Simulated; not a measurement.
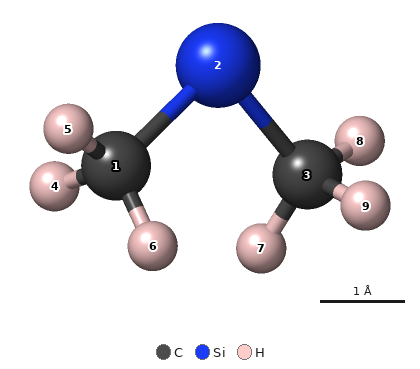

*The starting structure (ball-and-stick view, seen at a tilt; atoms are numbered from 1 in the order of the input).*

Nudged elastic band, with input and output: C2H6Si

System: C2H6Si.
Method: RKS r2SCAN-D4/def2-SVP.

One setting was made poor on purpose. It belongs to a series of runs on one base structure; here: band between the two ends. Figures and captions count atoms from 1; the log counts them from 0 in places.

**The program's output**
```
Engine: dft, aarch64-unknown-linux-gnu
Functional definition: r2SCAN
  parameter k0 = 0.174
  parameter k1 = 0.065
  parameter a1 = 4.9479
  exchange = r2scan_x(k0 = k0, k1 = k1, a1 = a1)
  correlation = r2scan_c
860 factors; their error is unknown
mean field evaluation 1: about -10031.3084 eV, gradient 6.5e1 eV
mean field evaluation 2: about -10019.0778 eV, gradient 8.7e1 eV
mean field evaluation 4: about -10041.8237 eV, gradient 2.2e0 eV
mean field evaluation 8: about -10041.7931 eV, gradient 2.8e-2 eV
mean field -10041.79314421 eV, -369.0290914779 hartree, gradient 2.1e-5 eV, S^2 0.000000; 0 other end points of the search recorded, 0 dependent functions left out
the calculation of the forces begins
reference -10041.79315347 eV, -369.0290918183 hartree; 16, 16 occupied and 60, 60 virtual orbitals, 860 factors
860 factors; their error is unknown
mean field evaluation 16: about -10031.2924 eV, gradient 6.5e1 eV
mean field -10041.78319911 eV, -369.0287260022 hartree, gradient 1.6e-5 eV, S^2 0.000000; 0 other end points of the search recorded, 0 dependent functions left out
[... from here on the field's lines of each further geometry are left out, up to the last ...]
NEB iter   1: max|band force component| = 3.478e0 eV/Å  barrier→ = 0.6111 eV  barrier← = 0.6012 eV  Δτ_max = 0.2000 Å  (130 SCF iters)
NEB iter   2: max|band force component| = 1.420e0 eV/Å  barrier→ = 0.1207 eV  barrier← = 0.1107 eV  Δτ_max = 0.0905 Å  (79 SCF iters)
NEB iter   3: max|band force component| = 3.587e-1 eV/Å  barrier→ = 0.0315 eV  barrier← = 0.0215 eV  CI = image 2  Δτ_max = 0.0617 Å  (81 SCF iters)
NEB iter   4: max|band force component| = 1.377e-1 eV/Å  barrier→ = 0.0210 eV  barrier← = 0.0111 eV  CI = image 2  Δτ_max = 0.0407 Å  (81 SCF iters)
the calculation of the forces begins
reference -10041.78565627 eV, -369.0288163011 hartree; 16, 16 occupied and 60, 60 virtual orbitals, 860 factors
860 factors; their error is unknown
mean field -10041.77339932 eV, -369.0283658666 hartree, gradient 2.2e-5 eV, S^2 0.000000; 1 other end points of the search recorded, 0 dependent functions left out
the calculation of the forces begins
reference -10041.77340863 eV, -369.0283662087 hartree; 16, 16 occupied and 60, 60 virtual orbitals, 860 factors
NEB iter   5: max|band force component| = 4.007e-2 eV/Å  barrier→ = 0.0199 eV  barrier← = 0.0100 eV  CI = image 2  Δτ_max = 0.0000 Å  (162 SCF iters)
```

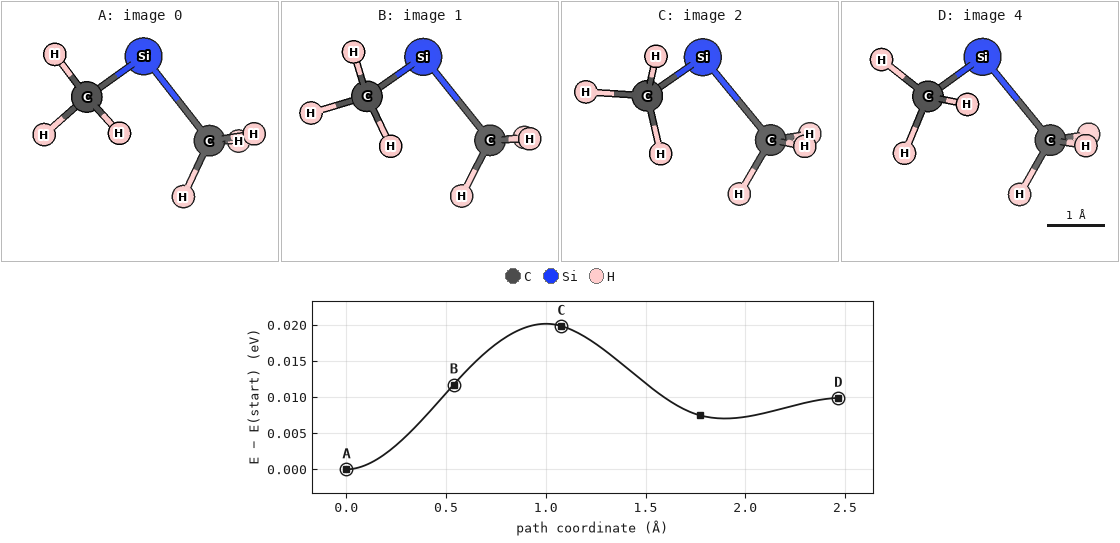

*Images of the last band (counted from 0; ball-and-stick, seen at a tilt) above the energy along the path; the line is a cubic interpolation that uses the forces.*

The highest image is number 2, 0.020 eV above the start and 0.010 eV above the end (the climbing image); the end lies 0.010 eV above the start. The path is 2.47 Å long. The band converged in 5 iterations.

```
Total energy: -10041.80883826 eV, -369.0296682235 hartree
Atom 0 at    -0.619186     0.988364    -0.806488 Å, force     0.007175     0.006853    -0.036605 eV/Å
Atom 1 at     0.524102    -0.523438    -1.047112 Å, force    -0.013583    -0.011040     0.009534 eV/Å
Atom 2 at     0.665755    -1.067679     0.774048 Å, force     0.020998     0.010516     0.012857 eV/Å
Atom 3 at    -1.476305     0.914966    -1.502073 Å, force     0.006947     0.007795     0.010595 eV/Å
Atom 4 at    -0.067401     1.884171    -1.154171 Å, force    -0.009885    -0.003237     0.009541 eV/Å
Atom 5 at    -0.997784     1.184037     0.210551 Å, force     0.000823    -0.008705     0.008644 eV/Å
Atom 6 at    -0.335176    -1.213455     1.223044 Å, force     0.000856     0.001137    -0.011049 eV/Å
Atom 7 at     1.266827    -1.975230     0.938128 Å, force    -0.004983     0.007417    -0.000577 eV/Å
Atom 8 at     1.127668    -0.238036     1.346775 Å, force    -0.008347    -0.010736    -0.002942 eV/Å
Dipole moment:    -0.127996     0.133867     0.244439 e Å
this run last wrote the band of iteration 5 to [file]
```

**The last band as extended XYZ (Å, eV, eV/Å)**
```
9
Properties=species:S:1:pos:R:3:forces:R:3 image=0 energy=-10041.82870
C    -0.5292    1.0507   -0.8089    0.0015  -0.0044   0.0000
Si    0.9046   -0.2011   -0.9215   -0.0034   0.0004   0.0040
C     0.6056   -1.0734    0.7474    0.0002   0.0038  -0.0039
H    -1.4273    0.4791   -1.1267    0.0006  -0.0001   0.0000
H    -0.4395    1.9031   -1.4999   -0.0007   0.0023  -0.0010
H    -0.7467    1.4182    0.2095    0.0009   0.0003   0.0002
H    -0.4554   -1.1661    1.0393   -0.0009   0.0005  -0.0008
H     1.1030   -2.0511    0.8417    0.0013  -0.0026   0.0008
H     1.0734   -0.4056    1.5019    0.0006  -0.0003   0.0008
9
Properties=species:S:1:pos:R:3:forces:R:3 image=1 energy=-10041.81694
C    -0.5654    1.0259   -0.8023    0.0139   0.0267  -0.0119
Si    0.7327   -0.3602   -0.9954    0.0057   0.0103   0.0026
C     0.6350   -1.0781    0.7661    0.0128  -0.0056   0.0113
H    -1.4643    0.6722   -1.3487   -0.0085  -0.0209   0.0111
H    -0.2633    1.9453   -1.3327   -0.0117  -0.0015  -0.0047
H    -0.8795    1.2782    0.2248    0.0089  -0.0012   0.0010
H    -0.3984   -1.1849    1.1428   -0.0081   0.0039  -0.0056
H     1.1774   -2.0253    0.9077   -0.0066  -0.0007  -0.0001
H     1.1142   -0.3194    1.4205   -0.0062  -0.0109  -0.0037
9
Properties=species:S:1:pos:R:3:forces:R:3 image=2 energy=-10041.80883
C    -0.6192    0.9884   -0.8065    0.0072   0.0069  -0.0366
Si    0.5241   -0.5234   -1.0471   -0.0136  -0.0110   0.0095
C     0.6658   -1.0677    0.7740    0.0210   0.0105   0.0129
H    -1.4763    0.9150   -1.5021    0.0069   0.0078   0.0106
H    -0.0674    1.8842   -1.1542   -0.0099  -0.0032   0.0095
H    -0.9978    1.1840    0.2106    0.0008  -0.0087   0.0086
H    -0.3352   -1.2135    1.2230    0.0009   0.0011  -0.0110
H     1.2668   -1.9752    0.9381   -0.0050   0.0074  -0.0006
H     1.1277   -0.2380    1.3468   -0.0083  -0.0107  -0.0029
9
Properties=species:S:1:pos:R:3:forces:R:3 image=3 energy=-10041.82120
C    -0.6603    0.9380   -0.8378   -0.0172  -0.0037  -0.0120
Si    0.3610   -0.6581   -1.0701   -0.0307   0.0091   0.0182
C     0.6723   -1.0293    0.7757    0.0404   0.0202  -0.0016
H    -1.3085    1.1673   -1.6994    0.0139   0.0084   0.0135
H     0.0903    1.7564   -0.8004    0.0056  -0.0135  -0.0018
H    -1.2454    1.0059    0.0960    0.0037  -0.0032  -0.0121
H    -0.2852   -1.1524    1.3169   -0.0025  -0.0066  -0.0171
H     1.2957   -1.9178    0.9576   -0.0016  -0.0029   0.0071
H     1.1686   -0.1564    1.2442   -0.0115  -0.0078   0.0059
9
Properties=species:S:1:pos:R:3:forces:R:3 image=4 energy=-10041.81880
C    -0.6667    0.9209   -0.8635    0.0050   0.0090   0.0008
Si    0.2760   -0.7283   -1.0665   -0.0056   0.0145   0.0038
C     0.6910   -0.9976    0.7779    0.0012   0.0018   0.0165
H    -1.0752    1.3169   -1.8058   -0.0006  -0.0009  -0.0017
H     0.0177    1.6844   -0.4430   -0.0055  -0.0141  -0.0033
H    -1.4938    0.8265   -0.1347    0.0048  -0.0036  -0.0017
H    -0.2156   -0.9544    1.4106    0.0049   0.0057  -0.0064
H     1.2141   -1.9443    0.9809    0.0053  -0.0055  -0.0009
H     1.3409   -0.1704    1.1268   -0.0094  -0.0070  -0.0071
```

This output came from the following input.

**Input file**
```yaml
crystal:
  periodic: [false, false, false]
  atoms:
    - { symbol: C, position_ang: [-0.529241, 1.050675, -0.808944] }
    - { symbol: Si, position_ang: [0.904628, -0.201126, -0.921533] }
    - { symbol: C, position_ang: [0.605648, -1.073447, 0.747419] }
    - { symbol: H, position_ang: [-1.427326, 0.479126, -1.126705] }
    - { symbol: H, position_ang: [-0.439479, 1.903062, -1.499943] }
    - { symbol: H, position_ang: [-0.746743, 1.418218, 0.2095] }
    - { symbol: H, position_ang: [-0.455429, -1.166111, 1.039287] }
    - { symbol: H, position_ang: [1.102998, -2.051076, 0.841723] }
    - { symbol: H, position_ang: [1.073443, -0.405622, 1.501897] }
basis:
  gaussian: { orbitals: def2-SVP }
hamiltonian:
  xc: r2scan
  dispersion: d4
neb:
  order_check: false
  images: 3
  f_tol: 0.05
  max_iterations: 60
  climbing: true
  final_atoms:
    - { symbol: C, position_ang: [-0.66668654, 0.92094413, -0.86351199] }
    - { symbol: Si, position_ang: [0.27598635, -0.72831639, -1.06645198] }
    - { symbol: C, position_ang: [0.69099337, -0.99756527, 0.7778531] }
    - { symbol: H, position_ang: [-1.07519124, 1.31692521, -1.80579137] }
    - { symbol: H, position_ang: [0.01772719, 1.68436451, -0.44301913] }
    - { symbol: H, position_ang: [-1.49377004, 0.82649123, -0.13468346] }
    - { symbol: H, position_ang: [-0.21555913, -0.95438837, 1.41062562] }
    - { symbol: H, position_ang: [1.21412109, -1.94432805, 0.98089006] }
    - { symbol: H, position_ang: [1.34087795, -0.170428, 1.12679016] }
  initial_path:
    images:
      - { positions_ang: [[-0.529241, 1.050675, -0.808944], [0.904628, -0.201126, -0.921533], [0.605648, -1.073447, 0.747419], [-1.427326, 0.479126, -1.126705], [-0.439479, 1.903062, -1.499943], [-0.746743, 1.418218, 0.2095], [-0.455429, -1.166111, 1.039287], [1.102998, -2.051076, 0.841723], [1.073443, -0.405622, 1.501897]] }
      - { positions_ang: [[-0.57235825, 1.03178864, -0.84955708], [0.66320326, -0.31600568, -0.89343681], [0.61683411, -1.08531651, 0.78900923], [-1.44941777, 0.68881553, -1.30676956], [-0.27187956, 1.91662517, -1.41245927], [-0.87045867, 1.38460912, 0.15960475], [-0.36031217, -1.28188165, 1.15851344], [1.22466431, -2.01370779, 0.82251562], [1.10822373, -0.37122783, 1.51528068]] }
      - { positions_ang: [[-0.6154755, 1.01290227, -0.89017015], [0.42177852, -0.43088536, -0.86534062], [0.62802022, -1.09718603, 0.83059945], [-1.47150954, 0.89850507, -1.48683411], [-0.10428011, 1.93018834, -1.32497555], [-0.99417433, 1.35100024, 0.10970949], [-0.26519533, -1.39765229, 1.27773987], [1.34633063, -1.97633958, 0.80330824], [1.14300446, -0.33683365, 1.52866437]] }
      - { positions_ang: [[-0.64108102, 0.9669232, -0.87684107], [0.34888243, -0.57960087, -0.9658963], [0.65950679, -1.04737565, 0.80422628], [-1.27335039, 1.10771514, -1.64631274], [-0.04327646, 1.80727642, -0.88399734], [-1.24397218, 1.08874573, -0.01248698], [-0.24037723, -1.17602033, 1.34418275], [1.28022586, -1.96033381, 0.89209915], [1.2419412, -0.25363083, 1.32772726]] }
      - { positions_ang: [[-0.66668654, 0.92094413, -0.86351199], [0.27598635, -0.72831639, -1.06645198], [0.69099337, -0.99756527, 0.7778531], [-1.07519124, 1.31692521, -1.80579137], [0.01772719, 1.68436451, -0.44301913], [-1.49377004, 0.82649123, -0.13468346], [-0.21555913, -0.95438837, 1.41062562], [1.21412109, -1.94432805, 0.98089006], [1.34087795, -0.170428, 1.12679016]] }
```

Run as:
```bash
dft run input.yaml --threads 1 --pin off --max-ram 2048MiB --backend cpu --events-out ev --progress --plain --runs-dir out
```

**Summary**

| quantity | value |
| --- | --- |
| outcome | converged |
| highest image above the start | 0.020 eV |
| highest image above the end | 0.010 eV |
| hardware | 1 thread of Arm Neoverse V1, 24 GiB of memory available, shared host |
| wall time | 67 s |
| peak memory | 0.15 GiB |

**Notes**

A deliberately poor setting: few images. Whether the highest image is a saddle point, and of what order, was not checked.
